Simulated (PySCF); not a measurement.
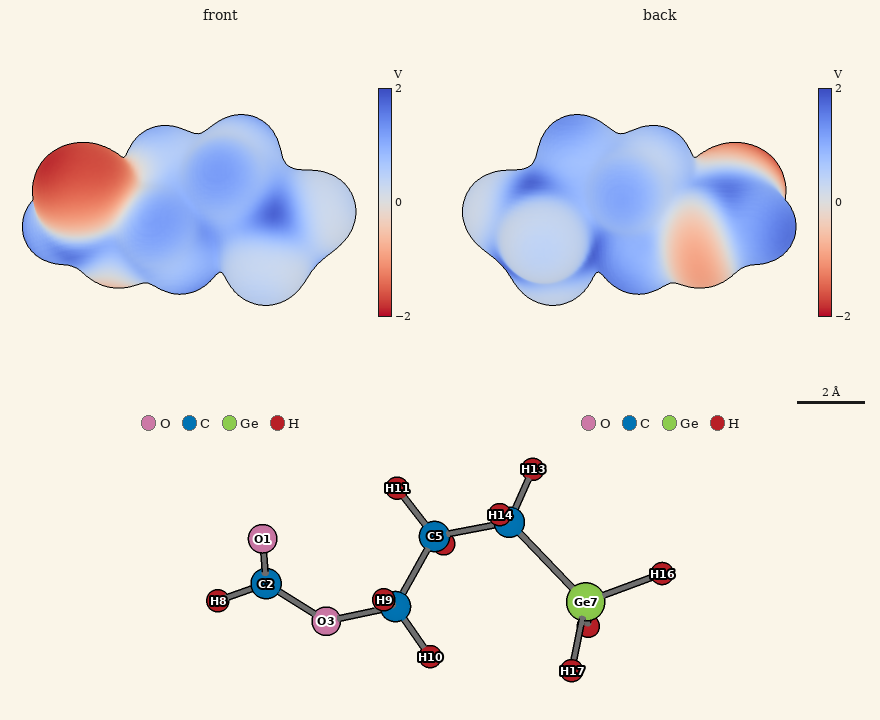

C₄H₁₀GeO₂ (SMILES O=COCC[CH2][GeH3]). The electrostatic potential painted on the density surface at 0.004 e/bohr³, seen from the front and from behind; the colour scale runs from red (negative) to blue (positive). The bare structure is drawn below in the same view.

Geometry: GFN2-xTB.

Theory: wB97X-D/def2-SVPD, SCF density, gas phase (PySCF).

The calculation's input:

```
{"job": {"kind": "uv", "xc": "wB97X-D", "basis": "def2-SVPD", "nstates": 8, "ntriplets": 3}, "charge": 0, "multiplicity": 1}
O      2.994343    -0.246206     1.430049
C      3.085950     0.304282     0.372884
O      2.102690     0.794830    -0.357475
C      0.772964     0.643782     0.150568
C      0.202167    -0.730425    -0.176586
C     -1.227842    -0.876904     0.326847
Ge    -2.525382     0.352294    -0.516868
H      4.039106     0.493057    -0.151016
H      0.784669     0.798248     1.234830
H      0.187572     1.430097    -0.333683
H      0.838720    -1.490505     0.284257
H      0.234074    -0.873711    -1.259788
H     -1.561243    -1.898840     0.135113
H     -1.252545    -0.737892     1.409044
H     -2.316888     0.420084    -1.995862
H     -3.922666    -0.119100    -0.273608
H     -2.442687     1.748937     0.010307
```

Run with:

```sh
OMP_NUM_THREADS=1 python probes_run.py task.json out
```

**Where is the surface potential most negative and most positive?**

The most negative region (about −1.8 V) lies over O1, the most positive (about +1.7 V) over Ge7. O1 is a likely acceptor of a hydrogen bond.

Timing: the TDDFT wB97X-D/def2-SVPD run behind this (17 atoms in its input) took 1.7 min of wall time on one thread of Arm Neoverse V1, with a peak memory of 1.1 GiB. The host was shared with other jobs, which can slow a run.
